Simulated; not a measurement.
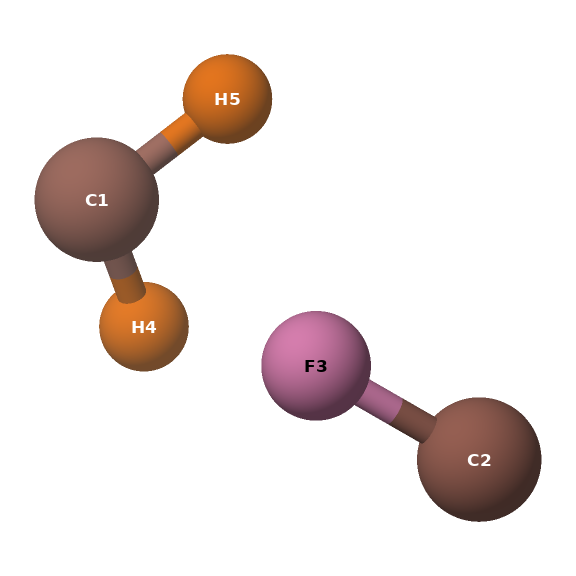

The atoms are numbered. Charge −1, singlet. The computed structure is the end point of a PBE0-D4/def2-TZVPD optimisation. No frequency run is at hand to confirm it as a minimum.

Give these bond angles: H4–C1–H5.

| angle | degrees |
| --- | --- |
| H4–C1–H5 | 100.7 |

Cost: the PBE0-D4/def2-TZVPD run behind this (5 atoms in its input) took 30 s on 2 threads of Arm Neoverse V2. The host was shared with other jobs. The program was a development build.
